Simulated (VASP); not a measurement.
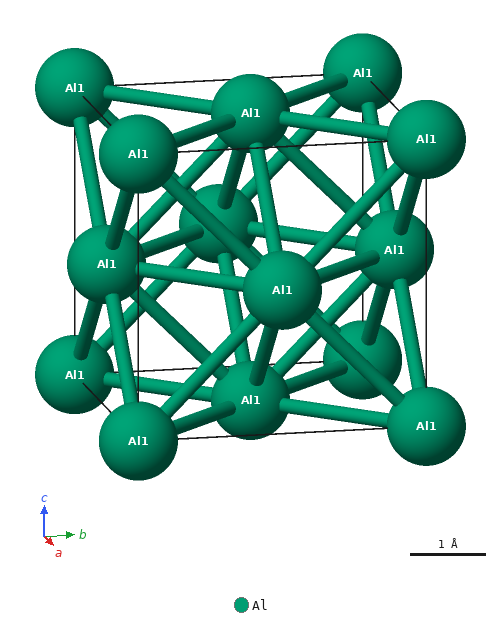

Figure 1. The structure (ball-and-stick view of the cell 4 times as large as that of the calculation, set on its symmetry axes, seen slightly off an axis; atoms are numbered from 1 in the order of the input).

**Run report: Al, potential calculation**

- system: Al (1 atom in the cell)
- method: Kohn-Sham DFT of a periodic cell, r2SCAN with rVV10, VASP PAW PBE potentials, recommended, no spin polarisation (VASP 6.6.1)

The structure was built on a prototype by a generator; it need not be a known phase. It belongs to a series of runs on one base structure; here: ladder = r2scan-rvv10.

OSZICAR
```
N       E                     dE             d eps       ncg     rms          rms(c)
DAV:   1    -0.457903111777E+01   -0.45790E+01   -0.87436E+02  2040   0.335E+02
DAV:   2    -0.682733545560E+01   -0.22483E+01   -0.20690E+01  2545   0.320E+01
DAV:   3    -0.684494869289E+01   -0.17613E-01   -0.17585E-01  2560   0.344E+00
DAV:   4    -0.684502123321E+01   -0.72540E-04   -0.72540E-04  2620   0.211E-01
DAV:   5    -0.684502182774E+01   -0.59453E-06   -0.59391E-06  2630   0.158E-02    0.311E+00
DAV:   6    -0.665751256601E+01    0.18751E+00   -0.10051E-01  2655   0.226E+00    0.194E+00
DAV:   7    -0.694305845700E+01   -0.28555E+00   -0.74684E-02  2360   0.200E+00    0.702E-01
DAV:   8    -0.661750714077E+01    0.32555E+00   -0.99270E-02  2325   0.228E+00    0.227E-01
DAV:   9    -0.666944329031E+01   -0.51936E-01   -0.42675E-02  1985   0.119E+00    0.118E-01
DAV:  10    -0.667099367770E+01   -0.15504E-02   -0.13718E-03  2715   0.320E-01    0.189E-01
DAV:  11    -0.667221691509E+01   -0.12232E-02   -0.17284E-04  2560   0.110E-01    0.151E-01
DAV:  12    -0.666992456700E+01    0.22923E-02   -0.55824E-04  2255   0.173E-01    0.582E-02
DAV:  13    -0.666991189637E+01    0.12671E-04   -0.54349E-05  2680   0.719E-02    0.497E-02
DAV:  14    -0.666992698646E+01   -0.15090E-04   -0.44933E-06  2055   0.261E-02    0.549E-02
DAV:  15    -0.666992240236E+01    0.45841E-05   -0.12218E-05  2125   0.341E-02    0.698E-02
DAV:  16    -0.666991863667E+01    0.37657E-05   -0.18338E-05  2415   0.444E-02    0.782E-02
DAV:  17    -0.666991961895E+01   -0.98228E-06   -0.79687E-07  2090   0.990E-03
   1 F= -.66699196E+01 E0= -.66698173E+01  d E =-.307105E-03
```

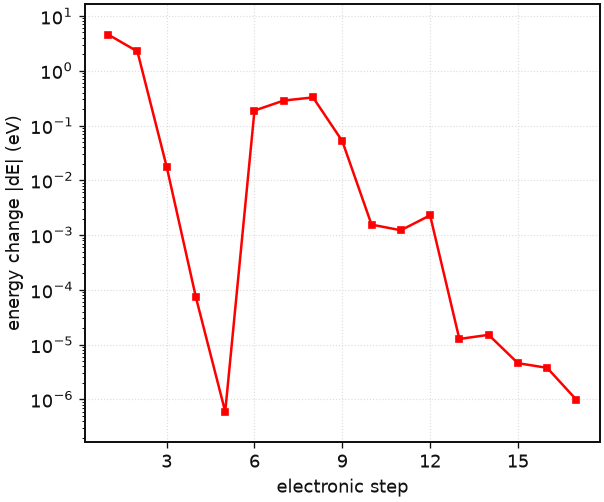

Figure 2. Convergence of the self-consistent field: energy change |dE| against the electronic step. It takes 17 electronic steps. The density is held fixed in the first few steps, and dE rises again when its update begins.

Parts of OUTCAR
```
PREC = Accurate
   ENCUT = 520
   EDIFF = 1E-6
   ISMEAR = 1
   LREAL = False
   LASPH = True
   NELM = 60
   ISIF = 2
   METAGGA = R2SCAN
   IVDW_NL = 2
   BPARAM = 11.95

 ion  position               nearest neighbor table
   1  0.000  0.000  0.000-

  LATTYP: Found a face centered cubic cell.
 ALAT       =     3.9828985376

  Lattice vectors:

 A1 = (   0.0000000000,   1.9914492688,   1.9914492688)
 A2 = (   1.9914492688,   0.0000000000,   1.9914492688)
 A3 = (   1.9914492688,   1.9914492688,   0.0000000000)

Analysis of symmetry for initial positions (statically):
=====================================================================
 Subroutine PRICEL returns:
 Original cell was already a primitive cell.

 Routine SETGRP: Setting up the symmetry group for a
 face centered cubic supercell.

 Subroutine GETGRP returns: Found 48 space group operations
 (whereof 48 operations were pure point group operations)
 out of a pool of 48 trial point group operations.

The static configuration has the point symmetry O_h .

Analysis of symmetry for dynamics (positions and initial velocities):
=====================================================================
 Subroutine PRICEL returns:
 Original cell was already a primitive cell.

 Routine SETGRP: Setting up the symmetry group for a
 face centered cubic supercell.

 Subroutine GETGRP returns: Found 48 space group operations
 (whereof 48 operations were pure point group operations)
 out of a pool of 48 trial point group operations.

The dynamic configuration has the point symmetry O_h .

 Subroutine INISYM returns: Found 48 space group operations
 (whereof 48 operations are pure point group operations),
 and found     1 'primitive' translations

----------------------------------------------------------------------------------------

                                     Primitive cell

  volume of cell :      15.7957

  direct lattice vectors                    reciprocal lattice vectors
     0.000000000  1.991449269  1.991449269    -0.251073431  0.251073431  0.251073431
     1.991449269  0.000000000  1.991449269     0.251073431 -0.251073431  0.251073431
     1.991449269  1.991449269  0.000000000     0.251073431  0.251073431 -0.251073431

  length of vectors
     2.816334565  2.816334565  2.816334565     0.434871938  0.434871938  0.434871938

  position of ions in fractional coordinates (direct lattice)
     0.000000000  0.000000000  0.000000000

  ion indices of the primitive-cell ions
   primitive index   ion index
                 1           1

----------------------------------------------------------------------------------------

 KPOINTS: regular mesh

Automatic generation of k-mesh.
 Grid dimensions read from file:
 generate k-points for:   18   18   18

 Generating k-lattice:

  Cartesian coordinates                     Fractional coordinates (reciprocal lattice)
    -0.013948524  0.013948524  0.013948524     0.055555556  0.000000000  0.000000000
     0.013948524 -0.013948524  0.013948524     0.000000000  0.055555556  0.000000000
     0.013948524  0.013948524 -0.013948524     0.000000000  0.000000000  0.055555556

  Length of vectors
     0.024159552  0.024159552  0.024159552

  Shift w.r.t. Gamma in fractional coordinates (k-lattice)
     0.000000000  0.000000000  0.000000000

 Subroutine IBZKPT returns following result:
 ===========================================

 Found    195 irreducible k-points:

 Following reciprocal coordinates:
            Coordinates               Weight
  0.000000  0.000000  0.000000      1.000000
  0.055556  0.000000  0.000000      8.000000
  0.111111  0.000000  0.000000      8.000000
  0.166667  0.000000  0.000000      8.000000
  0.222222  0.000000  0.000000      8.000000
  0.277778  0.000000  0.000000      8.000000
  0.333333  0.000000  0.000000      8.000000
  0.388889  0.000000  0.000000      8.000000
  0.444444  0.000000  0.000000      8.000000
  0.500000  0.000000  0.000000      4.000000
  0.055556  0.055556  0.000000      6.000000
  0.111111  0.055556  0.000000     24.000000
  0.166667  0.055556  0.000000     24.000000
  0.222222  0.055556  0.000000     24.000000
  0.277778  0.055556  0.000000     24.000000
  0.333333  0.055556  0.000000     24.000000
  0.388889  0.055556  0.000000     24.000000
  0.444444  0.055556  0.000000     24.000000
  0.500000  0.055556  0.000000     24.000000
 -0.444444  0.055556  0.000000     24.000000
 -0.388889  0.055556  0.000000     24.000000
 -0.333333  0.055556  0.000000     24.000000
 -0.277778  0.055556  0.000000     24.000000
 -0.222222  0.055556  0.000000     24.000000
 [... further k-points ...]
   k-points           NKPTS =    195   k-points in BZ     NKDIM =    195   number of bands    NBANDS=      5
   number of dos      NEDOS =    301   number of ions     NIONS =      1
   total plane-waves  NPLWV =  13824
   dimension x,y,z NGX =    24 NGY =   24 NGZ =   24
   dimension x,y,z NGXF=    48 NGYF=   48 NGZF=   48
   ions per type =               1
   NGX,Y,Z   is equivalent  to a cutoff of  14.17, 14.17, 14.17 a.u.
   NGXF,Y,Z  is equivalent  to a cutoff of  28.33, 28.33, 28.33 a.u.
 SYSTEM =  unknown system
   PREC   = accura    normal or accurate (medium, high low for compatibility)
   ISTART =      0    job   : 0-new  1-cont  2-samecut
   ICHARG =      2    charge: 1-file 2-atom 10-const
   ISPIN  =      1    spin polarized calculation?
   LNONCOLLINEAR =      F non collinear calculations
   LSORBIT =      F    spin-orbit coupling
   LASPH  =      T    aspherical Exc in radial PAW
   ENCUT  =  520.0 eV  38.22 Ry    6.18 a.u.   5.24  5.24  5.24*2*pi/ulx,y,z
   NELM   =     60;   NELMIN=  2; NELMDL= -5     # of ELM steps
   EDIFF  = 0.1E-05   stopping-criterion for ELM
   LREAL  =      F    real-space projection
   EDIFFG = 0.1E-04   stopping-criterion for IOM
   NSW    =      0    number of steps for IOM
   IBRION =     -1    ionic relax: 0-MD 1-quasi-New 2-CG
   NFREE  =      0    steps in history (QN), initial steepest desc. (CG)
   ISIF   =      2    stress and relaxation
   ISYM   =      2    0-nonsym 1-usesym 2-fastsym
   POTIM  = 0.5000    time-step for ionic-motion
   TEBEG  =    0.0;   TEEND  =   0.0 temperature during run
   PSTRESS=    0.0 pullay stress
   NELECT =       3.0000    total number of electrons
   NUPDOWN=      -1.0000    fix difference up-down
   EMIN   =  10.00;   EMAX   =-10.00  energy-range for DOS
   EFERMI =   0.00;   METHOD = LEGACY
   ISMEAR =     1;   SIGMA  =   0.10  broadening in eV -4-tet -1-fermi 0-gaus
   EFERMI_NEDOS =   21; number of points for ismear=-14 and -15
   IALGO  =     38    algorithm
   IMIX   =      4    mixing-type and parameters
     AMIX     =   0.40;   BMIX     =  1.00
     AMIX_MAG =   1.60;   BMIX_MAG =  1.00
  volume/ion in A,a.u.               =      15.80       106.59
  Fermi-wavevector in a.u.,A,eV,Ry     =   0.941028  1.778286 12.048424  0.885534
  Thomas-Fermi vector in A             =   2.068499
   LORBIT       =      0    0 simple, 1 ext, 2 COOP (PROOUT), +10 PAW based schemes
   METAGGA = R2SCAN    functional components
   LHFCALC =     F    Hartree Fock is set to
   AEXX    =    0.0000 exact exchange contribution
   IVDW_NL    =     2    kernel type
   BPARAM     =11.9500
   IVDW    =     0    specifies the selected vdW correction
   LEPSILON=     F    determine dielectric tensor
   LRPA    =     F    only Hartree local field effects (RPA)
 non-spin polarized calculation
 Methfessel and Paxton  Order N= 1 SIGMA  =   0.10
  energy-cutoff  :      520.00
  volume of cell :       15.80
 maximum number of plane-waves:       444
 NGX is ok and might be reduce to    24
   NGX = 11   NGY = 11   NGZ = 11

 number of electron       3.0000000 magnetization

 Free energy of the ion-electron system (eV)
  ---------------------------------------------------
  ext. energy  EPLUGINS =         0.00000000
  ---------------------------------------------------
  free energy    TOTEN  =        -6.66991962 eV

  energy without entropy =       -6.66961251  energy(sigma->0) =       -6.66981725

 E-fermi :   8.4696     XC(G=0): -11.0759     alpha+bet :-15.5397

 val. band max:        8.4501237578   @ k =  -0.4444   0.3333   0.1111
 cond. band min:       8.4706756705   @ k =  -0.3333   0.4444   0.1111
 fundamental gap:      0.0205519127
 Fermi energy:         8.4695649622

 k-point     1 :       0.0000    0.0000    0.0000
  band No.  band energies     occupation
      1      -3.6812      2.00000
      2      22.0431      0.00000
      3      22.0431      0.00000
      4      22.0431      0.00000
      5      24.3004      0.00000

 k-point     2 :       0.0556    0.0000    0.0000
  band No.  band energies     occupation
      1      -3.5895      2.00000
      2      20.5141      0.00000
      3      21.7912      0.00000
      4      21.7912      0.00000
      5      24.6994      0.00000

 k-point     3 :       0.1111    0.0000    0.0000
  band No.  band energies     occupation
      1      -3.3146      2.00000
      2      18.1254      0.00000
      3      21.3161      0.00000
      4      21.3161      0.00000
      5      24.7082      0.00000

 k-point     4 :       0.1667    0.0000    0.0000
  band No.  band energies     occupation
      1      -2.8577      2.00000
      2      15.7004      0.00000
      3      20.8729      0.00000
      4      20.8729      0.00000
      5      24.4898      0.00000

 k-point     5 :       0.2222    0.0000    0.0000
  band No.  band energies     occupation
      1      -2.2206      2.00000
      2      13.3531      0.00000
      3      20.5381      0.00000
      4      20.5381      0.00000
      5      24.2779      0.00000

 [... the levels of 18 k-points are left out ...]

 k-point    24 :      -0.2222    0.0556    0.0000
  band No.  band energies     occupation
      1      -1.8880      2.00000
      2      12.6543      0.00000
      3      18.6573      0.00000
      4      21.7417      0.00000
      5      23.6902      0.00000

 [... further k-points ...]

------------------------ aborting loop because EDIFF is reached ----------------------------------------

  FORCE on cell =-STRESS in cart. coord.  units (eV):
  Direction    XX          YY          ZZ          XY          YZ          ZX
  --------------------------------------------------------------------------------------
  -------------------------------------------------------------------------------------
  Total       -0.0000121     -0.0000121     -0.0000121     -0.0000000     -0.0000000      0.0000000
  in kB       -0.0012252     -0.0012252     -0.0012252     -0.0000000     -0.0000000      0.0000000
  external PRESSURE =      -0.0012252 kB  Pullay stress =       0.0000000 kB

 VOLUME and BASIS-vectors are now :
 -----------------------------------------------------------------------------
  energy-cutoff  :      520.00
  volume of cell :       15.80
      direct lattice vectors                 reciprocal lattice vectors
     0.000000000  1.991449269  1.991449269    -0.251073431  0.251073431  0.251073431
     1.991449269  0.000000000  1.991449269     0.251073431 -0.251073431  0.251073431
     1.991449269  1.991449269  0.000000000     0.251073431  0.251073431 -0.251073431

 POSITION                                       TOTAL-FORCE (eV/Angst)
 -----------------------------------------------------------------------------------
      0.00000      0.00000      0.00000         0.000000      0.000000      0.000000
 -----------------------------------------------------------------------------------
    total drift:                               -0.000000      0.000000      0.000000

  FREE ENERGIE OF THE ION-ELECTRON SYSTEM (eV)
  ---------------------------------------------------
  free  energy   TOTEN  =        -6.6699196189 eV

  energy  without entropy=       -6.6696125140  energy(sigma->0) =       -6.66981725
```

CONTCAR
```
Al
   1.00000000000000
     0.0000000000000000    1.9914492688000001    1.9914492688000001
     1.9914492688000001    0.0000000000000000    1.9914492688000001
     1.9914492688000001    1.9914492688000001    0.0000000000000000
  Al
     1
Direct
     0.0000000000000000    0.0000000000000000    0.0000000000000000

  0.00000000E+00  0.00000000E+00  0.00000000E+00
```

This output came from the following input.

INCAR
```
PREC = Accurate
ENCUT = 520
EDIFF = 1E-6
ISMEAR = 1
SIGMA = 0.1
LREAL = False
LASPH = True
NELM = 60
ALGO = Normal
ISIF = 2
LWAVE = False
LCHARG = True
METAGGA = R2SCAN
LMIXTAU = True
LUSE_VDW = True
IVDW_NL = 2
BPARAM = 11.95
CPARAM = 0.0093
LVHAR = True
```

KPOINTS
```
regular mesh
0
Gamma
  18 18 18
```

POSCAR
```
Al                                      
1.0
    0.0000000000      1.9914492688      1.9914492688
    1.9914492688      0.0000000000      1.9914492688
    1.9914492688      1.9914492688      0.0000000000
  Al            
     1
Direct
     0.0000000000000000    0.0000000000000000    0.0000000000000000
```

Command:
```bash
cat potpaw_PBE.64/Al/POTCAR > POTCAR
mpirun -np 1 vasp_std > vasp.out
```

Summary

| quantity | value |
| --- | --- |
| outcome | converged |
| space group (tolerance 0.01 Å) | Fm-3m (225) |
| electrons treated | 3 |
| free energy | −6.6699 eV |
| Fermi energy of the self-consistent step | 8.470 eV |
| gap on the k-point mesh | none (metallic) |
| pressure | 0.00 GPa |
| largest force (length of the vector) | under 0.001 eV/Å |
| hardware | 1 thread of Intel Xeon (Granite Rapids), 64 GiB of memory available, shared host |
| wall time | 38 s |
| peak memory | 0.21 GiB |
